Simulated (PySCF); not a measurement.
# C3H8N2Si: core binding energies at several levels of theory, part 3 of 4

PySCF 2.14.0. Atoms count from 0. Earlier steps stand in the parts before.

### Step 7. Core holes by ΔSCF: HF, X2C

Job settings and geometry (Å):

```
{"job": {"kind": "xps", "xc": "HF"}, "charge": 0, "multiplicity": 1}
C     -2.741519     0.220844     0.133991
N     -1.430225    -0.100169    -0.352462
C     -0.547003     0.811227    -0.405139
Si     1.199027     0.372987    -0.978083
C      2.291290     0.103148     0.557197
N      3.338136     0.753219     0.876036
H     -3.485457    -0.028842    -0.640067
H     -2.972933    -0.421564     0.999190
H     -2.865774     1.282289     0.427963
H     -0.779560     1.850425    -0.072009
H      1.807473     1.509345    -1.741208
H      1.149138    -0.861849    -1.811421
H      1.977449    -0.695151     1.259065
H      3.549677     1.470127     0.169603
```

With the program's defaults for keys left out, this is: delta-SCF UKS HF, pcX-2 on the ionised atom, pcseg-1 elsewhere, spin-free X2C.

The program printed:

```text
ground state, core basis on atom 0 (C), 159 functions
  cycle   1  E = -516.52444190  |g| = 5.13e-01
  cycle   2  E = -516.60517695  |g| = 2.71e-01
  cycle   3  E = -516.62204844  |g| = 8.39e-02
  cycle   4  E = -516.62488924  |g| = 2.73e-02
  cycle   5  E = -516.62517267  |g| = 8.43e-03
  cycle   6  E = -516.62522489  |g| = 4.05e-03
  cycle   7  E = -516.62523400  |g| = 1.56e-03
  cycle   8  E = -516.62523524  |g| = 4.85e-04
  E(ground) = -516.62523524 Eh
hole in C 1s of atom 0
  cycle   1  E = -505.36025922  |g| = 1.49e+00
  cycle   2  E = -505.71254967  |g| = 7.68e-01
  cycle   3  E = -505.90449795  |g| = 1.15e-01
  cycle   4  E = -505.91044484  |g| = 3.20e-02
  cycle   5  E = -505.91120555  |g| = 1.79e-02
  cycle   6  E = -505.91176027  |g| = 1.11e-02
  cycle   7  E = -505.91203299  |g| = 5.09e-03
  cycle   8  E = -505.91209705  |g| = 2.30e-03
  cycle   9  E = -505.91211248  |g| = 1.50e-03
  cycle  10  E = -505.91211954  |g| = 1.32e-03
  cycle  11  E = -505.91212642  |g| = 1.20e-03
  cycle  12  E = -505.91213546  |g| = 1.12e-03
  cycle  13  E = -505.91216341  |g| = 8.34e-04
  cycle  14  E = -505.91218568  |g| = 4.82e-04
  cycle  15  E = -505.91219069  |g| = 2.40e-04
  E(ion) = -505.91219069 Eh   <S^2> = 0.8026   hole on atom = 1.000   binding energy = 291.517 eV
ground state, core basis on atom 1 (N), 159 functions
  cycle   1  E = -516.63856900  |g| = 3.11e-02
  cycle   2  E = -516.63866011  |g| = 6.08e-03
  cycle   3  E = -516.63866696  |g| = 3.63e-03
  cycle   4  E = -516.63866958  |g| = 4.96e-04
  E(ground) = -516.63866958 Eh
hole in N 1s of atom 1
  cycle   1  E = -501.04797328  |g| = 1.84e+00
  cycle   2  E = -501.38515636  |g| = 1.17e+00
  cycle   3  E = -501.76241181  |g| = 1.43e-01
  cycle   4  E = -501.77179910  |g| = 4.13e-02
  cycle   5  E = -501.77321585  |g| = 2.22e-02
  cycle   6  E = -501.77432679  |g| = 1.27e-02
  cycle   7  E = -501.77485401  |g| = 8.68e-03
  cycle   8  E = -501.77512543  |g| = 5.90e-03
  cycle   9  E = -501.77530843  |g| = 2.87e-03
  cycle  10  E = -501.77534835  |g| = 1.16e-03
  cycle  11  E = -501.77535236  |g| = 3.56e-04
  E(ion) = -501.77535236 Eh   <S^2> = 0.8472   hole on atom = 1.000   binding energy = 404.451 eV
ground state, core basis on atom 2 (C), 159 functions
  cycle   1  E = -516.62883562  |g| = 3.23e-02
  cycle   2  E = -516.62895407  |g| = 1.42e-02
  cycle   3  E = -516.62899195  |g| = 5.27e-03
  cycle   4  E = -516.62899825  |g| = 3.80e-04
  E(ground) = -516.62899825 Eh
hole in C 1s of atom 2
  cycle   1  E = -505.35042224  |g| = 1.49e+00
  cycle   2  E = -505.62924189  |g| = 9.27e-01
  cycle   3  E = -505.91048294  |g| = 1.68e-01
  cycle   4  E = -505.92291720  |g| = 5.76e-02
  cycle   5  E = -505.92498082  |g| = 2.52e-02
  cycle   6  E = -505.92663737  |g| = 2.02e-02
  cycle   7  E = -505.92826301  |g| = 1.80e-02
  cycle   8  E = -505.92998840  |g| = 1.63e-02
  cycle   9  E = -505.93271371  |g| = 1.12e-02
  cycle  10  E = -505.93364341  |g| = 4.69e-03
  cycle  11  E = -505.93359084  |g| = 3.76e-03
  cycle  12  E = -505.93366860  |g| = 2.11e-03
  cycle  13  E = -505.93368353  |g| = 6.51e-04
  cycle  14  E = -505.93368494  |g| = 5.73e-04
  cycle  15  E = -505.93368622  |g| = 4.38e-04
  E(ion) = -505.93368622 Eh   <S^2> = 1.0987   hole on atom = 1.000   binding energy = 291.034 eV
ground state, core basis on atom 3 (Si), 170 functions
  cycle   1  E = -516.69369006  |g| = 7.32e-02
  cycle   2  E = -516.69390802  |g| = 8.13e-03
  cycle   3  E = -516.69392193  |g| = 3.15e-03
  cycle   4  E = -516.69392465  |g| = 9.14e-04
  cycle   5  E = -516.69392501  |g| = 3.31e-04
  E(ground) = -516.69392501 Eh
hole in Si 1s of atom 3
  cycle   1  E = -447.74054276  |g| = 4.32e+00
  cycle   2  E = -448.67921204  |g| = 1.02e+00
  cycle   3  E = -448.78863908  |g| = 1.33e-01
  cycle   4  E = -448.79402481  |g| = 6.64e-02
  cycle   5  E = -448.79597243  |g| = 8.88e-03
  cycle   6  E = -448.79605459  |g| = 4.18e-03
  cycle   7  E = -448.79608237  |g| = 2.08e-03
  cycle   8  E = -448.79609386  |g| = 1.27e-03
  cycle   9  E = -448.79609906  |g| = 9.31e-04
  cycle  10  E = -448.79610203  |g| = 8.29e-04
  cycle  11  E = -448.79610472  |g| = 8.18e-04
  cycle  12  E = -448.79610537  |g| = 8.21e-04
  cycle  13  E = -448.79609103  |g| = 7.30e-04
  cycle  14  E = -448.79606509  |g| = 5.21e-04
  cycle  15  E = -448.79605264  |g| = 2.78e-04
  E(ion) = -448.79605264 Eh   <S^2> = 0.7594   hole on atom = 1.000   binding energy = 1847.595 eV
hole in Si 2p of atom 3
  cycle   1  E = -512.45136908  |g| = 1.21e+00
  cycle   2  E = -512.73450516  |g| = 4.21e-01
  cycle   3  E = -512.77256512  |g| = 7.43e-02
  cycle   4  E = -512.77483122  |g| = 3.45e-02
  cycle   5  E = -512.77547930  |g| = 8.05e-03
  cycle   6  E = -512.77559470  |g| = 4.59e-03
  cycle   7  E = -512.77564047  |g| = 2.12e-03
  cycle   8  E = -512.77565275  |g| = 1.13e-03
  cycle   9  E = -512.77565651  |g| = 8.10e-04
  cycle  10  E = -512.77565837  |g| = 7.11e-04
  cycle  11  E = -512.77566008  |g| = 7.08e-04
  cycle  12  E = -512.77565953  |g| = 7.05e-04
  cycle  13  E = -512.77564862  |g| = 6.24e-04
  cycle  14  E = -512.77563134  |g| = 4.58e-04
  E(ion) = -512.77563134 Eh   <S^2> = 0.7622   hole on atom = 1.002   binding energy = 106.622 eV
  2p3/2 = 106.418 eV   2p1/2 = 107.012 eV
ground state, core basis on atom 4 (C), 159 functions
  cycle   1  E = -516.62944783  |g| = 3.05e-02
  cycle   2  E = -516.62959208  |g| = 6.94e-03
  cycle   3  E = -516.62960336  |g| = 3.87e-03
  cycle   4  E = -516.62960735  |g| = 8.58e-04
  cycle   5  E = -516.62960770  |g| = 2.95e-04
  E(ground) = -516.62960770 Eh
hole in C 1s of atom 4
  cycle   1  E = -505.35356605  |g| = 1.49e+00
  cycle   2  E = -505.63443977  |g| = 9.16e-01
  cycle   3  E = -505.90391449  |g| = 1.79e-01
  cycle   4  E = -505.91765528  |g| = 5.66e-02
  cycle   5  E = -505.91981488  |g| = 2.64e-02
  cycle   6  E = -505.92185540  |g| = 2.32e-02
  cycle   7  E = -505.92373456  |g| = 2.25e-02
  cycle   8  E = -505.92529004  |g| = 2.21e-02
  cycle   9  E = -505.93053176  |g| = 1.69e-02
  cycle  10  E = -505.93270532  |g| = 9.66e-03
  cycle  11  E = -505.93199987  |g| = 1.15e-02
  cycle  12  E = -505.93294005  |g| = 2.27e-03
  cycle  13  E = -505.93295488  |g| = 6.87e-04
  cycle  14  E = -505.93295640  |g| = 5.49e-04
  cycle  15  E = -505.93295706  |g| = 5.45e-04
  cycle  16  E = -505.93295779  |g| = 5.29e-04
  cycle  17  E = -505.93295610  |g| = 5.25e-04
  cycle  18  E = -505.93294935  |g| = 5.44e-04
  cycle  19  E = -505.93293420  |g| = 4.15e-04
  E(ion) = -505.93293420 Eh   <S^2> = 1.1864   hole on atom = 1.000   binding energy = 291.071 eV
ground state, core basis on atom 5 (N), 159 functions
  cycle   1  E = -516.63716081  |g| = 3.05e-02
  cycle   2  E = -516.63725077  |g| = 9.53e-03
  cycle   3  E = -516.63726625  |g| = 4.99e-03
  cycle   4  E = -516.63727156  |g| = 4.42e-04
  E(ground) = -516.63727156 Eh
hole in N 1s of atom 5
  cycle   1  E = -501.05940230  |g| = 1.83e+00
  cycle   2  E = -501.43097311  |g| = 1.12e+00
  cycle   3  E = -501.76698678  |g| = 1.31e-01
  cycle   4  E = -501.77500433  |g| = 3.79e-02
  cycle   5  E = -501.77625395  |g| = 2.08e-02
  cycle   6  E = -501.77718808  |g| = 1.07e-02
  cycle   7  E = -501.77746724  |g| = 7.40e-03
  cycle   8  E = -501.77761044  |g| = 4.76e-03
  cycle   9  E = -501.77770240  |g| = 1.79e-03
  cycle  10  E = -501.77771679  |g| = 6.51e-04
  cycle  11  E = -501.77771786  |g| = 3.20e-04
  E(ion) = -501.77771786 Eh   <S^2> = 0.8160   hole on atom = 1.000   binding energy = 404.349 eV
```

It took 39 s on 1 thread of Arm Neoverse V2, shared host; peak memory 0.66 GiB.

Binding energies by hole, beside the orbital energy of the ground state; the difference holds orbital relaxation and, for a density functional, its self-interaction error:

```
       hole  stands for                 environment  ΔSCF (eV; 2p as the shell's mean)  −ε (eV)   ⟨S²⟩
  C1s on C0          C0     carbon bonded to N, 3 H                             291.52    306.5  0.803
  N1s on N1          N1      nitrogen bonded to 2 C                             404.45    424.2  0.847
  C1s on C2          C2   carbon bonded to N, Si, H                  291.03 (doubtful)    306.9  1.099
Si1s on Si3         Si3  silicon bonded to 2 C, 2 H                            1847.60   1876.3  0.759
Si2p on Si3         Si3  silicon bonded to 2 C, 2 H                             106.62    115.4  0.762
  C1s on C4          C4   carbon bonded to N, Si, H                  291.07 (doubtful)    306.8  1.186
  N1s on N5          N5     nitrogen bonded to C, H                             404.35    423.9  0.816
```

Doubtful: the ion did not converge, its hole moved, or its ⟨S²⟩ is well above 0.75.

With the spin-orbit splitting: Si3 2p3/2 106.42, 2p1/2 107.01 eV. The table gives each 2p level as the mean over the whole 2p shell (two parts 2p3/2, one part 2p1/2), which differs a little from the single hole in the log.

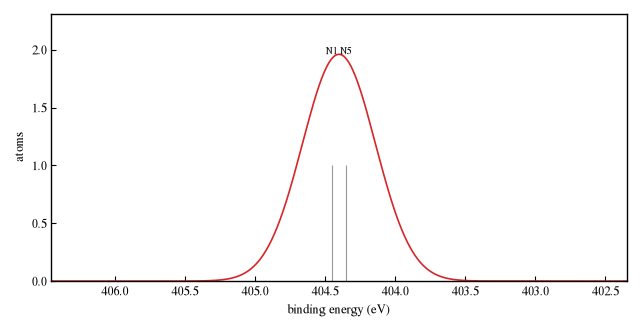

The N1s photoelectron lines, weighted by the number of atoms. Lines are broadened to a width of 0.60 eV (Gaussian).

### Step 8. Core holes by ΔSCF: SCAN, X2C

Same as in step 7 but for these lines:

```diff
@@ -1,2 +1,2 @@
-{"job": {"kind": "xps", "xc": "HF"}, "charge": 0, "multiplicity": 1}
+{"job": {"kind": "xps", "basis": "pcX-1"}, "charge": 0, "multiplicity": 1}
 C     -2.741519     0.220844     0.133991
```

With the program's defaults for keys left out, this is: delta-SCF UKS SCAN, pcX-1 on the ionised atom, pcseg-1 elsewhere, spin-free X2C.

The program printed:

```text
ground state, core basis on atom 0 (C), 138 functions
  cycle   1  E = -518.49298322  |g| = 4.34e-01
  cycle   2  E = -518.40709202  |g| = 7.19e-01
  cycle   3  E = -518.53157671  |g| = 2.07e-01
  cycle   4  E = -518.54210692  |g| = 3.92e-02
  cycle   5  E = -518.54251090  |g| = 9.86e-03
  cycle   6  E = -518.54252261  |g| = 8.14e-03
  cycle   7  E = -518.54253865  |g| = 1.79e-03
  cycle   8  E = -518.54253826  |g| = 5.77e-04
  cycle   9  E = -518.54253934  |g| = 1.85e-04
  E(ground) = -518.58605350 Eh
hole in C 1s of atom 0
  cycle   1  E = -507.27095587  |g| = 1.50e+00
  cycle   2  E = -504.27158189  |g| = 2.45e+00
  cycle   3  E = -504.79573250  |g| = 1.77e+00
  cycle   4  E = -507.57919286  |g| = 6.83e-01
  cycle   5  E = -507.79992622  |g| = 2.44e-01
  cycle   6  E = -507.80446605  |g| = 2.22e-01
  cycle   7  E = -507.82675268  |g| = 6.43e-02
  cycle   8  E = -507.82887321  |g| = 1.94e-02
  cycle   9  E = -507.82906841  |g| = 8.52e-03
  cycle  10  E = -507.82910829  |g| = 2.66e-03
  cycle  11  E = -507.82911494  |g| = 1.19e-03
  cycle  12  E = -507.82911695  |g| = 5.85e-04
  cycle  13  E = -507.82911776  |g| = 2.82e-04
  E(ion) = -507.87180842 Eh   <S^2> = 0.7719   hole on atom = 1.000   binding energy = 291.549 eV
ground state, core basis on atom 1 (N), 138 functions
  cycle   1  E = -518.54317935  |g| = 5.02e-02
  cycle   2  E = -518.54222070  |g| = 8.23e-02
  cycle   3  E = -518.54357332  |g| = 2.12e-02
  cycle   4  E = -518.54367472  |g| = 5.78e-03
  cycle   5  E = -518.54368158  |g| = 1.38e-03
  cycle   6  E = -518.54368296  |g| = 4.89e-04
  E(ground) = -518.58628398 Eh
hole in N 1s of atom 1
  cycle   1  E = -502.94732470  |g| = 1.86e+00
  cycle   2  E = -500.70412256  |g| = 2.51e+00
  cycle   3  E = -502.46097251  |g| = 1.37e+00
  cycle   4  E = -503.57896687  |g| = 4.21e-01
  cycle   5  E = -503.61706430  |g| = 3.02e-01
  cycle   6  E = -503.66424904  |g| = 9.99e-02
  cycle   7  E = -503.66884069  |g| = 4.08e-02
  cycle   8  E = -503.67008441  |g| = 1.41e-02
  cycle   9  E = -503.67023378  |g| = 3.65e-03
  cycle  10  E = -503.67024138  |g| = 3.11e-03
  cycle  11  E = -503.67025065  |g| = 1.16e-03
  cycle  12  E = -503.67025470  |g| = 8.75e-04
  cycle  13  E = -503.67025717  |g| = 5.69e-04
  cycle  14  E = -503.67025887  |g| = 4.07e-04
  E(ion) = -503.71301142 Eh   <S^2> = 0.8108   hole on atom = 1.000   binding energy = 404.722 eV
ground state, core basis on atom 2 (C), 138 functions
  cycle   1  E = -518.54126370  |g| = 5.75e-02
  cycle   2  E = -518.53747814  |g| = 1.38e-01
  cycle   3  E = -518.54196258  |g| = 9.60e-03
  cycle   4  E = -518.54198095  |g| = 5.52e-03
  cycle   5  E = -518.54198629  |g| = 2.09e-03
  cycle   6  E = -518.54198744  |g| = 6.26e-04
  cycle   7  E = -518.54198706  |g| = 1.44e-04
  E(ground) = -518.58612247 Eh
hole in C 1s of atom 2
  cycle   1  E = -507.25774287  |g| = 1.51e+00
  cycle   2  E = -504.61214912  |g| = 2.36e+00
  cycle   3  E = -504.65997694  |g| = 1.81e+00
  cycle   4  E = -507.62746331  |g| = 6.41e-01
  cycle   5  E = -507.73923825  |g| = 4.51e-01
  cycle   6  E = -507.82661050  |g| = 1.71e-01
  cycle   7  E = -507.83977991  |g| = 4.46e-02
  cycle   8  E = -507.84083411  |g| = 1.82e-02
  cycle   9  E = -507.84110736  |g| = 7.15e-03
  cycle  10  E = -507.84122949  |g| = 5.37e-03
  cycle  11  E = -507.84132832  |g| = 3.68e-03
  cycle  12  E = -507.84138849  |g| = 2.19e-03
  cycle  13  E = -507.84139448  |g| = 8.94e-04
  cycle  14  E = -507.84139559  |g| = 5.17e-04
  cycle  15  E = -507.84139583  |g| = 3.46e-04
  E(ion) = -507.88405251 Eh   <S^2> = 0.8318   hole on atom = 1.000   binding energy = 291.218 eV
ground state, core basis on atom 3 (Si), 150 functions
  cycle   1  E = -518.63981681  |g| = 1.83e-01
  cycle   2  E = -518.63870597  |g| = 8.12e-02
  cycle   3  E = -518.63628333  |g| = 1.27e-01
  cycle   4  E = -518.64023622  |g| = 2.06e-02
  cycle   5  E = -518.64034139  |g| = 4.89e-03
  cycle   6  E = -518.64034702  |g| = 1.13e-03
  cycle   7  E = -518.64034721  |g| = 3.53e-04
  E(ground) = -518.64210107 Eh
hole in Si 1s of atom 3
  cycle   1  E = -449.70716352  |g| = 4.35e+00
  cycle   2  E = -449.34863926  |g| = 2.33e+00
  cycle   3  E = -449.59511654  |g| = 1.44e+00
  cycle   4  E = -450.56395893  |g| = 6.58e-01
  cycle   5  E = -450.74366695  |g| = 2.29e-01
  cycle   6  E = -450.76986549  |g| = 6.45e-02
  cycle   7  E = -450.77116335  |g| = 4.31e-02
  cycle   8  E = -450.77198525  |g| = 1.59e-02
  cycle   9  E = -450.77211590  |g| = 1.99e-03
  cycle  10  E = -450.77211936  |g| = 8.79e-04
  cycle  11  E = -450.77211962  |g| = 3.40e-04
  E(ion) = -450.78250047 Eh   <S^2> = 0.7524   hole on atom = 1.000   binding energy = 1846.554 eV
hole in Si 2p of atom 3
  cycle   1  E = -514.36197973  |g| = 1.23e+00
  cycle   2  E = -513.90890449  |g| = 1.34e+00
  cycle   3  E = -514.40502310  |g| = 7.43e-01
  cycle   4  E = -514.67028109  |g| = 2.06e-01
  cycle   5  E = -514.68760483  |g| = 7.56e-02
  cycle   6  E = -514.69068045  |g| = 2.60e-02
  cycle   7  E = -514.69097424  |g| = 1.32e-02
  cycle   8  E = -514.69105350  |g| = 4.53e-03
  cycle   9  E = -514.69106277  |g| = 8.80e-04
  cycle  10  E = -514.69106376  |g| = 4.62e-04
  E(ion) = -514.70481259 Eh   <S^2> = 0.7522   hole on atom = 1.002   binding energy = 107.139 eV
  2p3/2 = 106.923 eV   2p1/2 = 107.543 eV
ground state, core basis on atom 4 (C), 138 functions
  cycle   1  E = -518.54126582  |g| = 5.22e-02
  cycle   2  E = -518.54064007  |g| = 7.23e-02
  cycle   3  E = -518.54182278  |g| = 2.38e-02
  cycle   4  E = -518.54195962  |g| = 6.28e-03
  cycle   5  E = -518.54196735  |g| = 1.94e-03
  cycle   6  E = -518.54197058  |g| = 5.27e-04
  cycle   7  E = -518.54197039  |g| = 2.34e-04
  E(ground) = -518.58590188 Eh
hole in C 1s of atom 4
  cycle   1  E = -507.25619831  |g| = 1.50e+00
  cycle   2  E = -504.66153176  |g| = 2.34e+00
  cycle   3  E = -504.65274640  |g| = 1.80e+00
  cycle   4  E = -507.59375424  |g| = 6.65e-01
  cycle   5  E = -507.73950539  |g| = 4.20e-01
  cycle   6  E = -507.81492659  |g| = 1.79e-01
  cycle   7  E = -507.82925279  |g| = 4.63e-02
  cycle   8  E = -507.83042994  |g| = 2.22e-02
  cycle   9  E = -507.83081410  |g| = 7.98e-03
  cycle  10  E = -507.83094397  |g| = 8.85e-03
  cycle  11  E = -507.83112350  |g| = 4.61e-03
  cycle  12  E = -507.83127090  |g| = 2.91e-03
  cycle  13  E = -507.83128840  |g| = 1.82e-03
  cycle  14  E = -507.83129778  |g| = 2.41e-03
  cycle  15  E = -507.83130570  |g| = 6.72e-04
  cycle  16  E = -507.83130713  |g| = 6.89e-04
  cycle  17  E = -507.83130724  |g| = 8.78e-04
  cycle  18  E = -507.83130873  |g| = 2.84e-04
  E(ion) = -507.87407824 Eh   <S^2> = 0.8543   hole on atom = 1.000   binding energy = 291.484 eV
ground state, core basis on atom 5 (N), 138 functions
  cycle   1  E = -518.54191399  |g| = 6.30e-02
  cycle   2  E = -518.53774068  |g| = 1.46e-01
  cycle   3  E = -518.54272127  |g| = 1.24e-02
  cycle   4  E = -518.54275339  |g| = 6.02e-03
  cycle   5  E = -518.54276093  |g| = 2.20e-03
  cycle   6  E = -518.54276364  |g| = 7.72e-04
  cycle   7  E = -518.54276418  |g| = 1.71e-04
  E(ground) = -518.58526788 Eh
hole in N 1s of atom 5
  cycle   1  E = -502.96074086  |g| = 1.84e+00
  cycle   2  E = -499.78932437  |g| = 2.70e+00
  cycle   3  E = -501.23271416  |g| = 1.69e+00
  cycle   4  E = -503.28733851  |g| = 7.35e-01
  cycle   5  E = -503.60860083  |g| = 3.08e-01
  cycle   6  E = -503.65065859  |g| = 1.98e-01
  cycle   7  E = -503.66840393  |g| = 7.63e-02
  cycle   8  E = -503.67038523  |g| = 5.47e-02
  cycle   9  E = -503.67154059  |g| = 1.97e-02
  cycle  10  E = -503.67190678  |g| = 3.74e-03
  cycle  11  E = -503.67191799  |g| = 1.61e-03
  cycle  12  E = -503.67192243  |g| = 1.30e-03
  cycle  13  E = -503.67192516  |g| = 7.58e-04
  cycle  14  E = -503.67192613  |g| = 3.87e-04
  E(ion) = -503.71431968 Eh   <S^2> = 0.8064   hole on atom = 1.000   binding energy = 404.659 eV
```

Run time: 38 s. Hardware: 1 thread of Arm Neoverse V2, shared host; peak memory 0.56 GiB.

The holes in one table. −ε is the ground-state orbital energy:

```
       hole  stands for                 environment  ΔSCF (eV; 2p as the shell's mean)  −ε (eV)   ⟨S²⟩
  C1s on C0          C0     carbon bonded to N, 3 H                             291.55    274.3  0.772
  N1s on N1          N1      nitrogen bonded to 2 C                             404.72    386.2  0.811
  C1s on C2          C2   carbon bonded to N, Si, H                             291.22    274.7  0.832
Si1s on Si3         Si3  silicon bonded to 2 C, 2 H                            1846.55   1793.6  0.752
Si2p on Si3         Si3  silicon bonded to 2 C, 2 H                             107.13     96.5  0.752
  C1s on C4          C4   carbon bonded to N, Si, H                  291.48 (doubtful)    274.7  0.854
  N1s on N5          N5     nitrogen bonded to C, H                             404.66    385.8  0.806
```

Doubtful: the ion did not converge, its hole moved, or its ⟨S²⟩ is well above 0.75.

With the spin-orbit splitting: Si3 2p3/2 106.92, 2p1/2 107.54 eV. The table gives each 2p level as the mean over the whole 2p shell (two parts 2p3/2, one part 2p1/2), which differs a little from the single hole in the log.

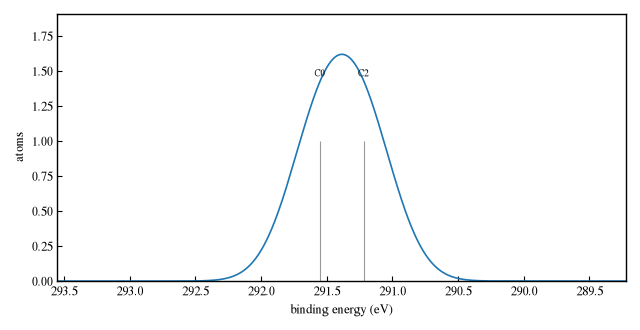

The C1s photoelectron lines, weighted by the number of atoms. Only 2 of the 3 C atoms are covered by sound results. Lines are broadened to a width of 0.60 eV (Gaussian).

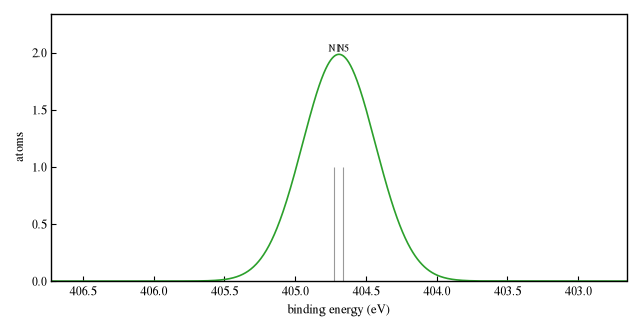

The N1s photoelectron lines, weighted by the number of atoms. Lines are broadened to a width of 0.60 eV (Gaussian).

(Part 3 of 4 ends here.)
